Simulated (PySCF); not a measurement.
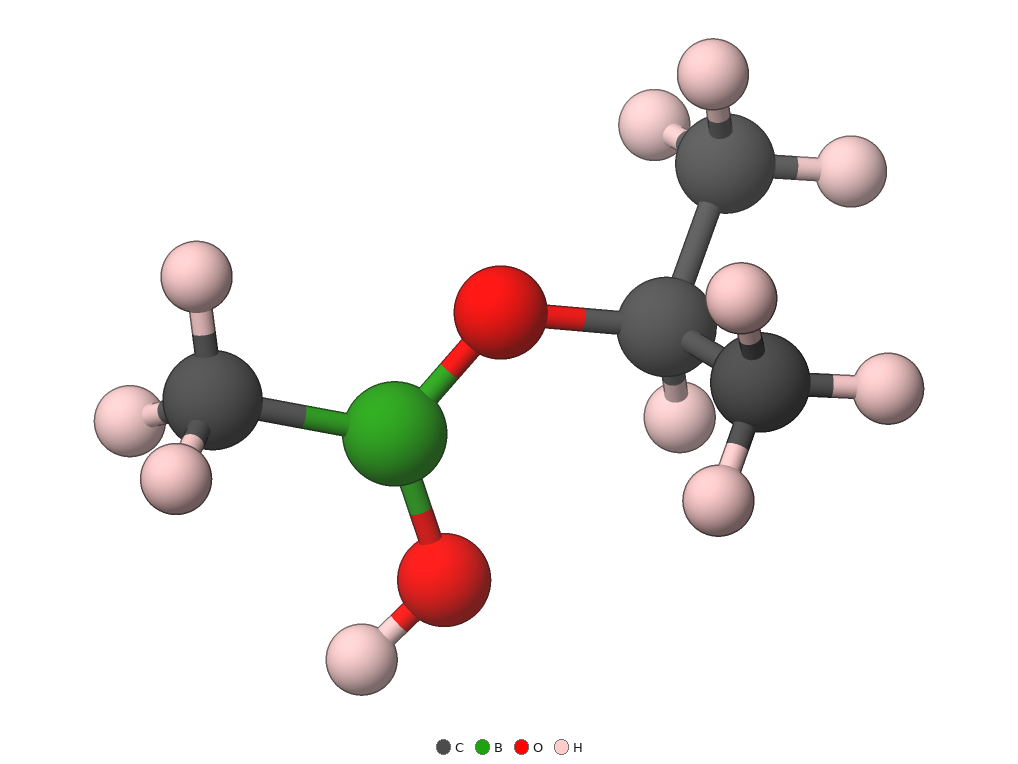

Rendered structure (ball-and-stick style). Every bond is drawn as one stick, whatever its order.

The geometry was computed by an optimisation with GFN2-xTB. No frequency run is at hand to confirm it as a minimum.

Count the atoms of each element.

Answer. C4H11BO2, 18 atoms: 4 carbon, 11 hydrogen, 1 boron and 2 oxygen.

What is its SMILES?

Answer. CB(O)OC(C)C

Does it have rings?

Answer. It has no ring.

The parts below concern this one geometry. Atoms keep their numbers from picture to picture.

**Geometry**

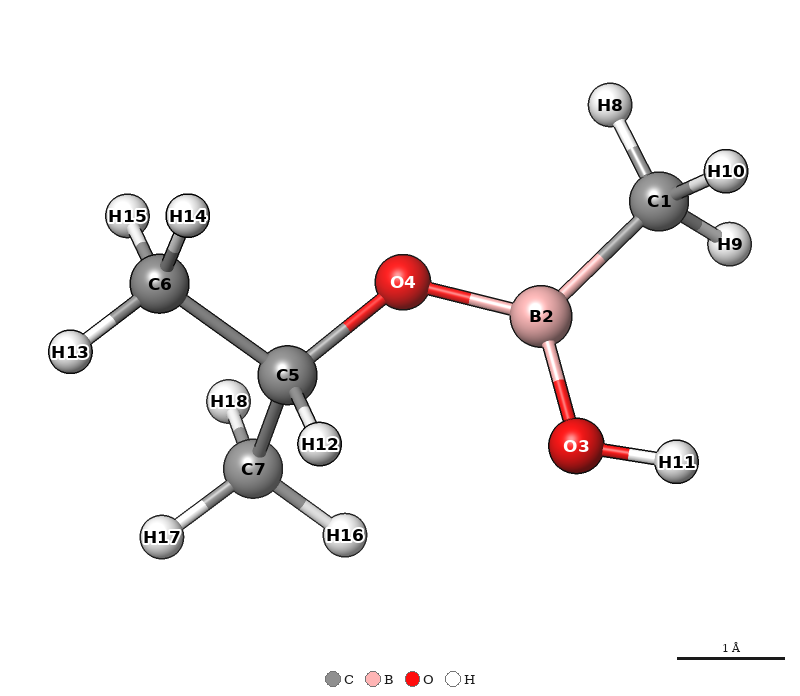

Atoms carry their numbers in the input. No frequency run is at hand to confirm it as a minimum.

Which atoms are bonded, and how long are the bonds? Leave out bonds to hydrogen.

```
 bond  length (Å)   order
C1–B2       1.599  single
B2–O3       1.369  single
B2–O4       1.343  single
O4–C5       1.422  single
C5–C6       1.526  single
C5–C7       1.528  single
```

**Spin–spin coupling**

No frequency run is at hand to confirm it as a minimum. Method: B3LYP/pcJ-1 indirect spin-spin coupling, non-relativistic, gas phase (PySCF 2.14.0). Isotopes: 11B, 13C, 1H, 17O.

Give the spin–spin coupling constants of these pairs, with the number of bonds between them: C1/B2, B2/O4, B2/O3, B2/H9, B2/H10, B2/C5, B2/H8, B2/C6, B2/H12.

| pair | bonds apart | J (Hz) |
| --- | --- | --- |
| C1, B2 | 1 | 70.6 |
| B2, O4 | 1 | −10.6 |
| B2, O3 | 1 | −10.5 |
| B2, H9 | 2 | −5.5 |
| B2, H10 | 2 | −5.3 |
| B2, C5 | 2 | −1.5 |
| B2, H8 | 2 | −7.1 |
| B2, C6 | 3 | 3.0 |
| B2, H12 | 3 | 2.3 |

**Electronic properties**

No frequency run is at hand to confirm it as a minimum. Method: B3LYP/pcJ-1, gas phase (PySCF 2.14.0).

Computed properties:

- dipole moment: 1.21 D
- HOMO energy (Kohn–Sham orbital): −8.03 eV
- LUMO energy (Kohn–Sham orbital): 0.84 eV
- HOMO–LUMO gap: 8.87 eV

**Quadrupole coupling**

No frequency run is at hand to confirm it as a minimum. Electric field gradients from the ground-state density, B3LYP/pcJ-1 (PySCF 2.14.0), non-relativistic apart from any core potentials.

Give the largest field-gradient component, the quadrupole coupling constant and the asymmetry for 11B at B2 (Q = 40.59 mb), 17O at O3 (Q = −25.6 mb), 17O at O4 (Q = −25.6 mb), 2H at H8 (Q = 2.86 mb), 2H at H9 (Q = 2.86 mb).

| atom | V_zz (a.u.) | e²qQ/h (MHz) | η |
| --- | --- | --- | --- |
| B2 | 0.319 | 3.04 | 0.43 |
| O3 | 1.436 | −8.64 | 0.15 |
| O4 | 1.480 | −8.90 | 0.02 |
| H8 | 0.313 | 0.211 | 0.02 |
| H9 | 0.311 | 0.209 | 0.02 |

The geometry is semi-empirical. Around B such bond lengths and angles can be off by a tenth of an ångström or more and by several degrees, and values that hang on the shape move with them.

Time and hardware: the B3LYP/pcJ-1 indirect spin-spin coupling run behind this (18 atoms in its input) took 90 s on one thread (processor not recorded).
